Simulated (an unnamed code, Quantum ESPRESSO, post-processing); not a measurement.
# Y(0001), 4 layers, one monolayer of F on fcc sites: capacitance across a vacuum gap, part 4 of 6

How does the Fermi level of Y(0001), 4 layers, one monolayer of F on fcc sites move as charge is added against a counter-electrode?

Quantum ESPRESSO 7.5; plane-wave DFT, PBE, GBRV ultrasoft pseudopotentials; geometry by the unnamed code with PAW datasets.

So far. Step 7 (Self-consistent run: charge 0.0346 e): The electrode's potential over the Fermi level goes from 4.908 to 6.756 eV, the far face's from 3.298 to 3.295 eV.

### 8. SCF with pw.x: charge 0.0692 e

The input, q5.in:

```
&control
  prefix = 'q5'
  outdir = './out'
  pseudo_dir = './pseudo'
  calculation = 'scf'
  tprnfor = .true.
/
&system
  ibrav = 0
  nat = 5
  ntyp = 2
  ecutwfc = 40
  ecutrho = 200
  occupations = 'smearing'
  smearing = 'mv'
  degauss = 0.02
  assume_isolated = 'esm'
  esm_bc = 'bc3'
  tot_charge = 0.0692
/
&electrons
  conv_thr = 1e-08
  mixing_beta = 0.4
  electron_maxstep = 120
  mixing_mode = 'local-TF'
  startingpot = 'file'
/
ATOMIC_SPECIES
  Y   88.9058  y_pbe_v1.4.uspp.F.UPF
  F   18.9984  f_pbe_v1.4.uspp.F.UPF
CELL_PARAMETERS angstrom
  3.64999999999238 0.00000000000000 0.00000000000000
  1.82499999999619 3.16099272380660 0.00000000000000
  0.00000000000000 0.00000000000000 26.60122500000000
ATOMIC_POSITIONS crystal
  Y   0.666666666667 0.666666666667 -0.132599349437
  Y   -0.000000000000 -0.000000000000 -0.024819538537
  Y   0.666666666667 0.666666666667 0.083914217781
  Y   -0.000000000000 -0.000000000000 0.191328496863
  F   0.333333333333 0.333333333333 0.234534504679
K_POINTS automatic
  6 6 1 0 0 0
```

Launch:

```sh
> cp -r out/q4.save out/q5.save
> OMP_NUM_THREADS=1 mpirun -n 2 pw.x -nk 2 -in q5.in > q5.out
```

The log of the run:

```text
[banner, memory and clock lines left out]
Program PWSCF v.7.5 starts
[...]
Message from routine setup:
[...]
number of electrons       =        50.93
     number of Kohn-Sham states=           31
     kinetic-energy cutoff     =      40.0000  Ry
     charge density cutoff     =     200.0000  Ry
[...]
number of k points=     7  Marzari-Vanderbilt smearing, width (Ry)=  0.0200
[...]
Dense  grid:    98939 G-vectors     FFT dimensions: (  32,  32, 240)
[...]
The initial density is read from file :
[...]
negative rho (up, down):  3.567E-04 0.000E+00
     Starting wfcs are   56 randomized atomic wfcs
[...]
negative rho (up, down):  5.537E-03 0.000E+00
[...]
estimated scf accuracy    <      11.31523398 Ry
[...]
negative rho (up, down):  4.423E-03 0.000E+00
[...]
estimated scf accuracy    <       0.60783573 Ry
[...]
negative rho (up, down):  3.366E-03 0.000E+00
[...]
estimated scf accuracy    <       0.11993307 Ry
[...]
negative rho (up, down):  2.326E-03 0.000E+00
[...]
estimated scf accuracy    <       0.03280979 Ry
[...]
negative rho (up, down):  2.415E-03 0.000E+00
[...]
estimated scf accuracy    <       0.13725354 Ry
[...]
negative rho (up, down):  1.805E-03 0.000E+00
[...]
estimated scf accuracy    <       0.05304929 Ry
[...]
negative rho (up, down):  1.416E-04 0.000E+00
[...]
estimated scf accuracy    <       0.02517499 Ry
[...]
negative rho (up, down):  1.864E-05 0.000E+00
[...]
estimated scf accuracy    <       0.01836431 Ry
[...]
negative rho (up, down):  4.079E-08 0.000E+00
[...]
estimated scf accuracy    <       0.01321192 Ry
[...]
negative rho (up, down):  1.783E-08 0.000E+00
[...]
estimated scf accuracy    <       0.00262705 Ry
[...]
negative rho (up, down):  1.152E-07 0.000E+00
[...]
estimated scf accuracy    <       0.00524658 Ry
[...]
negative rho (up, down):  2.651E-05 0.000E+00
[...]
estimated scf accuracy    <       0.00333819 Ry
[...]
negative rho (up, down):  2.998E-05 0.000E+00
[...]
estimated scf accuracy    <       0.00142134 Ry
[...]
negative rho (up, down):  1.342E-06 0.000E+00
[...]
estimated scf accuracy    <       0.00223398 Ry
[...]
negative rho (up, down):  2.412E-06 0.000E+00
[...]
estimated scf accuracy    <       0.00089853 Ry
[...]
negative rho (up, down):  2.529E-06 0.000E+00
[...]
estimated scf accuracy    <       0.00111056 Ry
[...]
negative rho (up, down):  4.715E-06 0.000E+00
[...]
estimated scf accuracy    <       0.00097688 Ry
[...]
negative rho (up, down):  4.645E-06 0.000E+00
[...]
estimated scf accuracy    <       0.00031044 Ry
[...]
negative rho (up, down):  5.626E-06 0.000E+00
[...]
estimated scf accuracy    <       0.00010043 Ry
[...]
negative rho (up, down):  4.697E-05 0.000E+00
[...]
estimated scf accuracy    <       0.00007794 Ry
[...]
negative rho (up, down):  1.162E-04 0.000E+00
[...]
estimated scf accuracy    <       0.00014922 Ry
[...]
negative rho (up, down):  1.541E-04 0.000E+00
[...]
estimated scf accuracy    <       0.00006324 Ry
[...]
negative rho (up, down):  1.922E-04 0.000E+00
[...]
estimated scf accuracy    <       0.00001484 Ry
[...]
negative rho (up, down):  1.936E-04 0.000E+00
[...]
estimated scf accuracy    <       0.00000700 Ry
[...]
negative rho (up, down):  2.910E-04 0.000E+00
[...]
estimated scf accuracy    <       0.00000261 Ry
[...]
negative rho (up, down):  2.722E-04 0.000E+00
[...]
estimated scf accuracy    <       0.00000525 Ry
[...]
negative rho (up, down):  3.012E-04 0.000E+00
[...]
estimated scf accuracy    <       0.00000467 Ry
[...]
negative rho (up, down):  3.157E-04 0.000E+00
[...]
estimated scf accuracy    <       0.00000072 Ry
[...]
negative rho (up, down):  3.287E-04 0.000E+00
[...]
estimated scf accuracy    <       0.00000008 Ry
[...]
negative rho (up, down):  3.400E-04 0.000E+00
[...]
estimated scf accuracy    <       0.00000007 Ry
[...]
negative rho (up, down):  3.525E-04 0.000E+00
[...]
estimated scf accuracy    <       0.00000002 Ry
[...]
negative rho (up, down):  3.601E-04 0.000E+00
[...]
estimated scf accuracy    <       0.00000002 Ry
[...]
negative rho (up, down):  3.588E-04 0.000E+00
[...]
estimated scf accuracy    <       0.00000003 Ry
[...]
negative rho (up, down):  3.655E-04 0.000E+00
[...]
estimated scf accuracy    <       0.00000002 Ry
[...]
negative rho (up, down):  3.717E-04 0.000E+00
[...]
the Fermi energy is   -10.4862 ev
!    total energy              =    -419.99538217 Ry
     estimated scf accuracy    <          9.4E-09 Ry
     smearing contrib. (-TS)   =      -0.00321975 Ry
     internal energy E=F+TS    =    -419.99216242 Ry
[...]
one-electron contribution =  -29232.54753925 Ry
     hartree contribution      =   14594.51901744 Ry
     xc contribution           =    -118.60500903 Ry
     ewald contribution        =   14336.64136841 Ry
     convergence has been achieved in  35 iterations
     negative rho (up, down):  3.717E-04 0.000E+00
[...]
Total force =     0.025338     Total SCF correction =     0.000491
[...]
```

Hardware: 2 MPI ranks of Arm Neoverse V2, shared host.

Numbers from this step:

```
Fermi energy                                                   : -10.49 eV
vacuum line at the lower end of the cell, over the Fermi level : 3.305 eV
slope of the potential above                                   : 1.079 eV/Å
vacuum line at the upper end of the cell, over the Fermi level : 10.48 eV
```

The electrode's potential over the Fermi level goes from 6.756 to 10.483 eV, the far face's from 3.295 to 3.305 eV.

Gauss's law asks for a slope of 180.95 q/A = 1.085 eV/Å in the gap; the run gives 1.079.

Each curve counts from the Fermi level of its own run.

The potential energy (potential at -0.0173 e) oscillates, so the rows of the table below give means over windows of 2.89 Å about each position, cut where the curve ends. Its maxima inside the range that stand out by 2 % of the span (Å: eV): -2.1: 0.959, 0.8: 0.784, 3.7: 1.11, 7.8: 2.66. Its minima: -3.5: -20.4, -0.7: -20.0, 2.2: -20.0, 5.1: -20.7.

The runs together. The potential energy by z; means over each step:

| z (Å) | potential at -0.0173 e (eV) | potential at 0 e (eV) | potential at 0.0173 e (eV) | potential at 0.0346 e (eV) | potential at 0.0692 e (eV) |
| --- | --- | --- | --- | --- | --- |
| -11.86 | 3.30 | 3.30 | 3.30 | 3.30 | 3.30 |
| -8.96 | 3.30 | 3.30 | 3.30 | 3.29 | 3.30 |
| -6.07 | 2.48 | 2.49 | 2.48 | 2.48 | 2.49 |
| -3.18 | -7.60 | -7.60 | -7.60 | -7.61 | -7.60 |
| -0.29 | -7.33 | -7.32 | -7.33 | -7.33 | -7.32 |
| 2.60 | -7.19 | -7.19 | -7.19 | -7.19 | -7.19 |
| 5.49 | -9.24 | -9.21 | -9.18 | -9.14 | -9.07 |
| 8.38 | 2.44 | 2.93 | 3.44 | 3.96 | 5.03 |
| 11.27 | 1.81 | 3.07 | 4.36 | 5.65 | 8.28 |

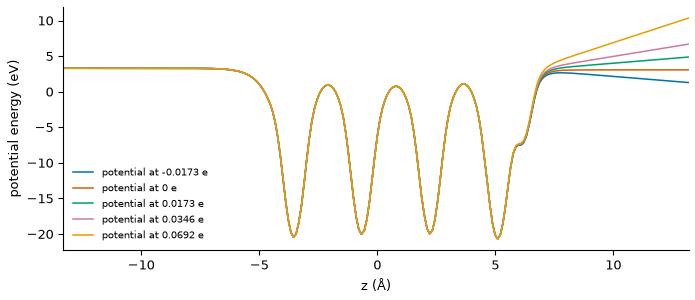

Potential energy, plotted against z.

### 9. Potential against charge, and the capacitance

This step gave:

```
mean capacitance (straight-line fit) : 1.302 μF/cm²
effective gap ε₀/C                   : 6.801 Å
```

Table of electrode's potential less the Fermi level by charge of the slab:

| charge of the slab (1e13 e/cm²) | electrode's potential less the Fermi level (eV) |
| --- | --- |
| -1.50 | 1.26 |
| 0.00 | 3.07 |
| 1.50 | 4.91 |
| 3.00 | 6.76 |
| 6.00 | 10.5 |

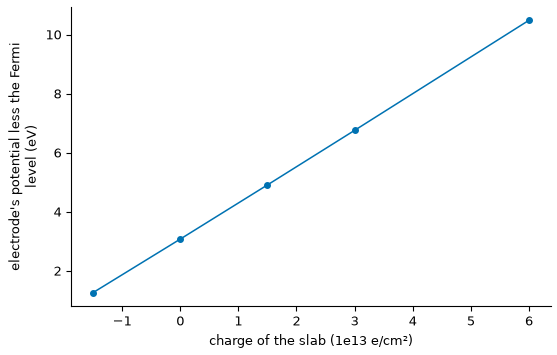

Electrode's potential less the Fermi level against charge of the slab.

Differential capacitance against charge of the slab:

| charge of the slab (1e13 e/cm²) | differential capacitance (μF/cm²) |
| --- | --- |
| -0.75 | 1.33 |
| 0.75 | 1.31 |
| 2.25 | 1.30 |
| 4.50 | 1.29 |

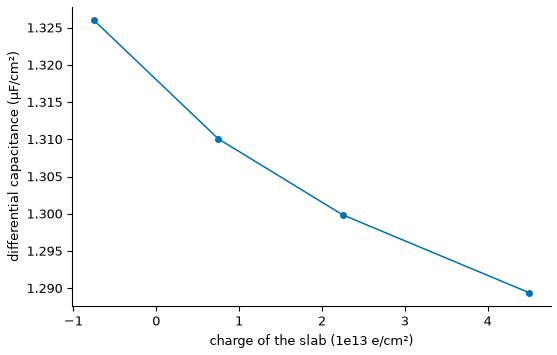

Differential capacitance against charge of the slab.

### 10. Ground state: constant Fermi level -4.5 eV

GC-SCF turns the question round: the Fermi level is set (gcscf_mu, against the electrode) and the charge is found.

mu0.in, as its differences from the input of step 8:

```diff
@@ -1,3 +1,3 @@
 &control
-  prefix = 'q5'
+  prefix = 'mu0'
   outdir = './out'
@@ -18,10 +18,14 @@
   esm_bc = 'bc3'
-  tot_charge = 0.0692
+  lgcscf = .true.
+  gcscf_mu = -4.5
+  gcscf_conv_thr = 0.001
 /
 &electrons
-  conv_thr = 1e-08
-  mixing_beta = 0.4
-  electron_maxstep = 120
-  mixing_mode = 'local-TF'
-  startingpot = 'file'
+  conv_thr = 1e-09
+  mixing_beta = 0.2
+  electron_maxstep = 160
+  mixing_mode = 'TF'
+  diagonalization = 'rmm-davidson'
+  diago_rmm_conv = .false.
+  diago_full_acc = .true.
 /
```

Launch:

```sh
> OMP_NUM_THREADS=1 mpirun -n 2 pw.x -nk 2 -in mu0.in > mu0.out
```

The log of the run:

```text
[banner, memory and clock lines left out]
Program PWSCF v.7.5 starts
[citation notice left out]

[...]
Message from routine iosys:
[...]
Message from routine setup:
[...]
bravais-lattice index     =            0
     lattice parameter (alat)  =       6.8975  a.u.
     unit-cell volume          =    2071.1645 (a.u.)^3
     number of atoms/cell      =            5
     number of atomic types    =            2
     number of electrons       =        51.00
     number of Kohn-Sham states=           31
     kinetic-energy cutoff     =      40.0000  Ry
     charge density cutoff     =     200.0000  Ry
     scf convergence threshold =      1.0E-09
     mixing beta               =       0.2000
     number of iterations used =            8  TF        mixing
     Exchange-correlation=  SLA  PW   PBX  PBC
                           (   1   4   3   4   0   0   0)

     Effective Screening Medium Method
     Boundary Conditions: Vacuum-Slab-Metal
     total charge in unit cell        =   0.0000
     grid points for fit at edges     =        4

     >>>>> Grand-Canonical SCF is activated <<<<<
     Initial Total Charge  =     0.000000 e
     Target Fermi Energy   =    -4.500000 eV
     Thr. of Fermi Energy  =     0.001000 eV
     Wave-shift of Kerker  =     0.400000 bohr^-1
     Wave-shift of Hartree =     1.500000 bohr^-1
     Mixing Rate of Fermi  =     0.050000

[...]
PseudoPot. # 1 for Y  read from file:
     ./pseudo/y_pbe_v1.4.uspp.F.UPF
     Pseudo is Ultrasoft + core correction, Zval = 11.0
     Generated by new atomic code, or converted to UPF format
     Using radial grid of  885 points,  6 beta functions with:
                l(1) =   0
                l(2) =   0
                l(3) =   1
                l(4) =   1
                l(5) =   2
                l(6) =   2
     Q(r) pseudized with  8 coefficients,  rinner =    1.200   1.200   1.200
                                                       1.200   1.200

     PseudoPot. # 2 for F  read from file:
     ./pseudo/f_pbe_v1.4.uspp.F.UPF
     Pseudo is Ultrasoft, Zval =  7.0
     Generated by new atomic code, or converted to UPF format
     Using radial grid of  799 points,  4 beta functions with:
                l(1) =   0
                l(2) =   0
                l(3) =   1
                l(4) =   1
     Q(r) pseudized with  8 coefficients,  rinner =    0.950   0.950   0.950

     atomic species   valence    mass     pseudopotential
     Y                11.00    88.90580     Y ( 1.00)
     F                 7.00    18.99840     F ( 1.00)

      6 Sym. Ops. (no inversion) found

[...]
number of k points=     7  Marzari-Vanderbilt smearing, width (Ry)=  0.0200
[...]
Dense  grid:    98939 G-vectors     FFT dimensions: (  32,  32, 240)

     Smooth grid:    70655 G-vectors     FFT dimensions: (  27,  27, 216)

     Initial potential from superposition of free atoms

     starting charge      50.9821, renormalised to      51.0000

     negative rho (up, down):  4.704E-04 0.000E+00
     Starting wfcs are   56 randomized atomic wfcs

     Self-consistent Calculation

     iteration #  1     ecut=    40.00 Ry     beta= 0.20
     Davidson diagonalization with overlap
     ethr =  1.00E-05,  avg # of iterations = 23.4

     negative rho (up, down):  3.598E-04 0.000E+00

     total energy              =    -419.99965122 Ry
     estimated scf accuracy    <       0.14512823 Ry

     total charge of GC-SCF    =      -0.01614026 e
     the Fermi energy          =      -6.27944194 eV
                        (error :       1.77944194 eV)

     iteration #  2     ecut=    40.00 Ry     beta= 0.20
[...]
negative rho (up, down):  3.031E-04 0.000E+00

[...]
total energy              =    -419.92025383 Ry
     estimated scf accuracy    <       0.07830784 Ry

     total charge of GC-SCF    =      -0.00816903 e
     the Fermi energy          =      -3.45187245 eV
                        (error :       1.04812755 eV)

     iteration #  3     ecut=    40.00 Ry     beta= 0.20
     RMM-DIIS diagonalization
     c_bands:  4 eigenvalues not converged
     c_bands:  3 eigenvalues not converged
[...]
negative rho (up, down):  2.825E-04 0.000E+00

[...]
total energy              =    -419.92980507 Ry
     estimated scf accuracy    <       0.18042070 Ry

     total charge of GC-SCF    =      -0.01058240 e
     the Fermi energy          =      -5.82106658 eV
                        (error :       1.32106658 eV)

     iteration #  4     ecut=    40.00 Ry     beta= 0.20
     RMM-DIIS diagonalization
     c_bands:  1 eigenvalues not converged
     c_bands:  2 eigenvalues not converged
[...]
negative rho (up, down):  2.382E-04 0.000E+00

[...]
total energy              =    -420.03180882 Ry
     estimated scf accuracy    <       0.02608386 Ry

     total charge of GC-SCF    =      -0.00784685 e
     the Fermi energy          =      -4.47300674 eV
                        (error :       0.02699326 eV)

     iteration #  5     ecut=    40.00 Ry     beta= 0.20
[...]
negative rho (up, down):  1.984E-04 0.000E+00

[...]
total energy              =    -419.97974288 Ry
     estimated scf accuracy    <       0.02637970 Ry

     total charge of GC-SCF    =      -0.00634272 e
     the Fermi energy          =      -4.75688385 eV
                        (error :       0.25688385 eV)

     iteration #  6     ecut=    40.00 Ry     beta= 0.20
     RMM-DIIS diagonalization
     c_bands:  2 eigenvalues not converged
[...]
negative rho (up, down):  1.858E-04 0.000E+00

[...]
total energy              =    -420.05761293 Ry
     estimated scf accuracy    <       0.03799900 Ry

     total charge of GC-SCF    =      -0.00668518 e
     the Fermi energy          =      -3.90604953 eV
                        (error :       0.59395047 eV)

[...]
iteration # 32     ecut=    40.00 Ry     beta= 0.20
     RMM-DIIS diagonalization
[...]
negative rho (up, down):  2.861E-04 0.000E+00

[...]
total energy              =    -420.03049426 Ry
     estimated scf accuracy    <       0.00000001 Ry

     total charge of GC-SCF    =       0.01341720 e
     the Fermi energy          =      -4.49999631 eV
                        (error :       0.00000369 eV)

     iteration # 33     ecut=    40.00 Ry     beta= 0.20
     RMM-DIIS diagonalization
[...]
negative rho (up, down):  2.986E-04 0.000E+00

[...]
total energy              =    -420.03045972 Ry
     estimated scf accuracy    <          3.0E-09 Ry

     total charge of GC-SCF    =       0.01343812 e
     the Fermi energy          =      -4.49996858 eV
                        (error :       0.00003142 eV)

     iteration # 34     ecut=    40.00 Ry     beta= 0.20
     RMM-DIIS diagonalization
[...]
negative rho (up, down):  3.392E-04 0.000E+00

[...]
total energy              =    -420.03040721 Ry
     estimated scf accuracy    <          3.8E-09 Ry

     total charge of GC-SCF    =       0.01347198 e
     the Fermi energy          =      -4.49981919 eV
                        (error :       0.00018081 eV)

     iteration # 35     ecut=    40.00 Ry     beta= 0.20
[...]
negative rho (up, down):  3.436E-04 0.000E+00

[...]
End of self-consistent calculation

          k = 0.0000 0.0000 0.0000 (  8735 PWs)   bands (ev):

   -47.9465 -47.6833 -47.1365 -46.9929 -30.0223 -27.7576 -27.7226 -27.7226
   -27.6771 -27.4533 -27.4533 -27.2003 -26.9391 -26.9391 -26.8847 -26.8141
   -26.8141 -11.4962 -11.4962 -11.4895  -8.8087  -7.9768  -6.9205  -5.7844
    -4.3607  -3.7573  -3.2288  -2.9461  -2.9461  -2.7938  -2.7938

          k = 0.0000 0.1925 0.0000 (  8804 PWs)   bands (ev):

   -47.9365 -47.6748 -47.1276 -46.9848 -30.0571 -27.8945 -27.7468 -27.7397
   -27.5478 -27.5374 -27.4748 -27.1880 -27.0349 -26.9617 -26.9016 -26.8785
   -26.8339 -11.5933 -11.4713 -11.3804  -8.2614  -7.4623  -6.4286  -5.3823
    -4.3824  -4.1534  -3.6231  -3.5856  -3.2684  -2.9501  -2.6169

[...]
the Fermi energy is    -4.5001 ev

!    total energy              =    -420.03049520 Ry
     estimated scf accuracy    <          6.0E-10 Ry

!    total charge of GC-SCF    =       0.01342034 e
     smearing contrib. (-TS)   =      -0.00332986 Ry
     internal energy E=F+TS    =    -420.02716534 Ry

     The total energy is F=E-TS. E is the sum of the following terms:
     one-electron contribution =  -29254.83765603 Ry
     hartree contribution      =   14616.81261397 Ry
     xc contribution           =    -118.63905300 Ry
     ewald contribution        =   14336.64136841 Ry
     pot.stat. contrib. (-muN) =      -0.00443869 Ry

     convergence has been achieved in  35 iterations

     negative rho (up, down):  3.436E-04 0.000E+00

     Forces acting on atoms (cartesian axes, Ry/au):

     atom    1 type  1   force =     0.00000000    0.00000000    0.00703292
     atom    2 type  1   force =     0.00000000    0.00000000   -0.00579838
     atom    3 type  1   force =     0.00000000    0.00000000   -0.00140698
     atom    4 type  1   force =     0.00000000    0.00000000    0.00214686
     atom    5 type  2   force =     0.00000000    0.00000000   -0.00218070

     Total force =     0.009717     Total SCF correction =     0.000858

[...]
```

Read from the output:

| Quantity | Value |
| --- | --- |
| Fermi energy | -4.500 eV |
| charge found by GC-SCF | 0.01342 e |
| vacuum line at the lower end of the cell, over the Fermi level | 3.315 eV |
| slope of the potential above | 0.2093 eV/Å |
| vacuum line at the upper end of the cell, over the Fermi level | 4.499 eV |

The potential energy, planar mean oscillates, so the rows of the table below give means over windows of 2 Å about each position, cut where the curve ends. Its maxima inside the range that stand out by 2 % of the span (Å: eV): -2.1: 0.971, 0.8: 0.797, 3.7: 1.11. Its minima: -3.5: -20.4, -0.7: -20.0, 2.2: -20.0, 5.1: -20.7.

Electrostatic potential energy of an electron; zero at the Fermi level. Potential energy, planar mean against z; means over each step:

| z (Å) | potential energy, planar mean (eV) |
| --- | --- |
| -12 | 3.32 |
| -10 | 3.31 |
| -8 | 3.30 |
| -6 | 2.73 |
| -4 | -10.0 |
| -2 | -3.12 |
| 0 | -8.36 |
| 2 | -10.4 |
| 4 | -4.57 |
| 6 | -8.66 |
| 8 | 3.24 |
| 10 | 3.81 |
| 12 | 4.23 |

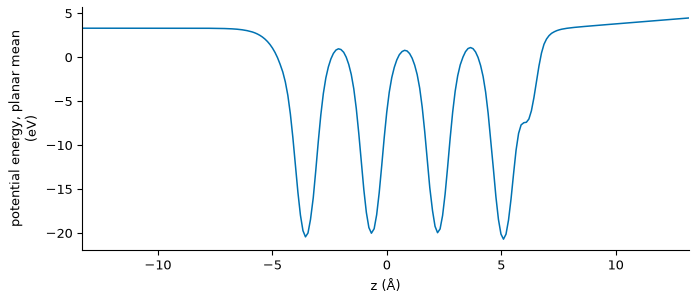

Potential energy, planar mean against z.

Gauss's law asks for a slope of 180.95 q/A = 0.210 eV/Å in the gap; the run gives 0.209.

[end of part 4 of 6]

[Logs are printed without paths, hosts, clocks, repeated set-up lines and the standing remarks that a program may print on its own settings, such as how far it seeks lower states.]

[Hosts, paths, dates, database ids (printed as entryN), source tags and the programs' standing remarks are cut or masked in the printed files.]

[Maps of the electrostatic potential energy from the unnamed code leave out the sawtooth potential of an applied field or a dipole correction, so their vacuum need not be flat; planar profiles and work functions include it.]
